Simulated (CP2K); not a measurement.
# GFN2-xTB run of BiCl3 (bismuth trichloride)

What is the vertical ionisation energy of BiCl3 (bismuth trichloride) at GFN2-xTB? 

The results are computed with CP2K 2026.2.

9 further runs of the same task are left out: 2 that didn't finish, 7 set aside as unsound or not needed.

## Step 1: The system as given

BiCl3: 4 atoms, total charge 0, spin state singlet. As SMILES, `[Cl][Bi]([Cl])[Cl]`. Geometry: relaxed at PBE0-D4/def2-TZVP.

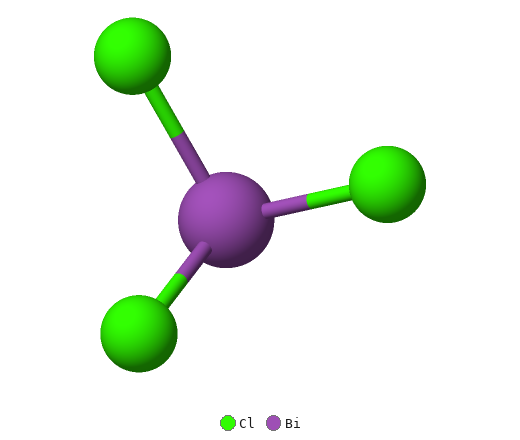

The structure, seen from a chosen angle (chlorine green, bismuth purple).

## Step 2: A single-point energy at GFN2-xTB

Contents of calc.inp:

```
&GLOBAL
    PROJECT calc
    RUN_TYPE ENERGY
    PRINT_LEVEL MEDIUM
&END GLOBAL

&FORCE_EVAL
    METHOD Quickstep
    &DFT
        # Quickstep
        &QS
            METHOD XTB
            EPS_DEFAULT 1.0E-10
            &XTB
                GFN_TYPE TBLITE
                &TBLITE
                    METHOD GFN2
                &END TBLITE
                CHECK_ATOMIC_CHARGES F
            &END XTB
        &END QS
        # no periodic images
        &POISSON
            PERIODIC NONE
            POISSON_SOLVER ANALYTIC
        &END POISSON
        # SCF settings
        &SCF
            SCF_GUESS ATOMIC
            EPS_SCF 1.0E-06
            MAX_SCF 150
            ADDED_MOS 4
            &DIAGONALIZATION
                ALGORITHM STANDARD
            &END DIAGONALIZATION
            &MIXING
                METHOD DIRECT_P_MIXING
                ALPHA 0.4
            &END MIXING
            &SMEAR ON
                METHOD FERMI_DIRAC
                ELECTRONIC_TEMPERATURE [K] 300
            &END SMEAR
        &END SCF
        # extra output
        &PRINT
            &MOMENTS
                PERIODIC F
                REFERENCE COM
                MAX_MOMENT 1
            &END MOMENTS
            &MO ON
                ENERGIES T
                OCCUPATION_NUMBERS T
                NDIGITS 6
                &EACH
                    QS_SCF 0
                &END EACH
                ADD_LAST NUMERIC
            &END MO
            &HIRSHFELD OFF
            &END HIRSHFELD
        &END PRINT
    &END DFT
    &SUBSYS
        &CELL
            ABC 17.9 19.6 19.2
            PERIODIC NONE
        &END CELL
        &COORD
            Cl     1.048500     0.476400     1.795200
            Bi    -0.804600    -0.088800     0.338600
            Cl     0.199100    -2.002000    -0.760200
            Cl    -0.387500     1.554100    -1.393900
        &END COORD
        &TOPOLOGY
            &CENTER_COORDINATES
            &END CENTER_COORDINATES
        &END TOPOLOGY
    &END SUBSYS
&END FORCE_EVAL
```

Run with:

```bash
OMP_NUM_THREADS=1 cp2k.psmp calc.inp > calc.out
```

Standard output, shortened:

```text
CP2K| version string:                                       CP2K version 2026.2
[...]
 GLOBAL| Method name                                                        CP2K
[...]
 GLOBAL| Run type                                                         ENERGY
[...]
                             - Atoms:                                          4
[...]
                             - Spherical basis functions:                     31
[...]
 Number of electrons:                                                         26
[...]
  *** SCF run converged in    13 steps ***
[...]
  Fermi energy:                                                -0.27071244663715
[...]
 TB_DIPOLE| Moment [Debye]         -4.61532485      -0.41548236       1.93765856
 TB_DIPOLE| Derivative [a.u.]       0.00000000       0.00000000       0.00000000
[...]
 ENERGY| Total FORCE_EVAL ( QS ) energy [hartree]            -16.121260518607698
[...]
```

It took 0.93 s on 1 thread of Intel Xeon Platinum 8488C (Sapphire Rapids), shared host; peak memory 0.19 GiB.

## Step 3: The doublet cation

Contents of qs.inp:

```
&GLOBAL
  PROJECT qs
  RUN_TYPE ENERGY
  PRINT_LEVEL MEDIUM
&END GLOBAL

&FORCE_EVAL
  METHOD QUICKSTEP
  &DFT
    CHARGE 1
    MULTIPLICITY 2
    UKS T
    &QS
      METHOD XTB
      EPS_DEFAULT 1.0E-10
      &XTB
        GFN_TYPE TBLITE
        &TBLITE
          METHOD GFN2
        &END TBLITE
        CHECK_ATOMIC_CHARGES F
      &END XTB
    &END QS
    &POISSON
      PERIODIC NONE
      POISSON_SOLVER ANALYTIC
    &END POISSON
    &SCF
      SCF_GUESS ATOMIC
      EPS_SCF 1.0E-06
      MAX_SCF 150
      ADDED_MOS 4
      &DIAGONALIZATION
        ALGORITHM STANDARD
      &END DIAGONALIZATION
      &MIXING
        METHOD DIRECT_P_MIXING
        ALPHA 0.4
      &END MIXING
      &SMEAR ON
        METHOD FERMI_DIRAC
        ELECTRONIC_TEMPERATURE [K] 300
        FIXED_MAGNETIC_MOMENT 1.0
      &END SMEAR
    &END SCF
    &PRINT
      &MOMENTS
        PERIODIC F
        REFERENCE COM
        MAX_MOMENT 1
      &END MOMENTS
      &MO ON
        ENERGIES T
        OCCUPATION_NUMBERS T
        NDIGITS 6
        &EACH
          QS_SCF 0
        &END EACH
        ADD_LAST NUMERIC
      &END MO
      &HIRSHFELD OFF
      &END HIRSHFELD
    &END PRINT
  &END DFT
  &SUBSYS
    &CELL
      ABC 17.9 19.6 19.2
      PERIODIC NONE
    &END CELL
    &COORD
      Cl     1.048500     0.476400     1.795200
      Bi    -0.804600    -0.088800     0.338600
      Cl     0.199100    -2.002000    -0.760200
      Cl    -0.387500     1.554100    -1.393900
    &END COORD
    &TOPOLOGY
      &CENTER_COORDINATES
      &END CENTER_COORDINATES
    &END TOPOLOGY
  &END SUBSYS
&END FORCE_EVAL
```

Run with:

```bash
OMP_NUM_THREADS=1 cp2k.psmp qs.inp > qs.out
```

Standard output, shortened:

```text
CP2K| version string:                                       CP2K version 2026.2
[...]
 GLOBAL| Method name                                                        CP2K
[...]
 GLOBAL| Run type                                                         ENERGY
[...]
                             - Atoms:                                          4
[...]
                             - Spherical basis functions:                     31
[...]
 Number of electrons:                                                         13
[...]
  *** SCF run converged in    21 steps ***
[...]
  Fermi energy:                                                -0.54883238961656
[...]
 TB_DIPOLE| Moment [Debye]         -1.64761731      -0.14847585       0.69188397
 TB_DIPOLE| Derivative [a.u.]       0.00000000       0.00000000       0.00000000
[...]
 ENERGY| Total FORCE_EVAL ( QS ) energy [hartree]            -15.585289845064496
[...]
```

Wall time 1 s (1 thread of Intel Xeon Platinum 8488C (Sapphire Rapids), shared host); peak memory 0.19 GiB.

## Step 4: Results

At GFN2-xTB:

| quantity | value |
| --- | --- |
| singlet BiCl3: total energy | -16.12126 Eh |
| singlet BiCl3: dipole moment (from atomic charges alone) | 5.02 D |
| singlet BiCl3: HOMO energy | -12.03 eV |
| singlet BiCl3: LUMO energy | -6.47 eV |
| singlet BiCl3: HOMO–LUMO gap | 5.55 eV |
| doublet cation: total energy | -15.58529 Eh |
| doublet cation: HOMO energy (highest over α and β) | -17.39 eV |
| doublet cation: LUMO energy (lowest over α and β) | -17.21 eV |
| vertical ionisation energy (to the doublet cation) | 14.585 eV |

In words: The vertical ionisation energy comes to 14.58 eV (1407 kJ/mol). xTB total energies overstate such differences by several eV unless an empirical shift is taken off; none is applied here. The dipole (singlet BiCl3) comes from point charges on the atoms alone, without atomic dipoles, so it is partial.
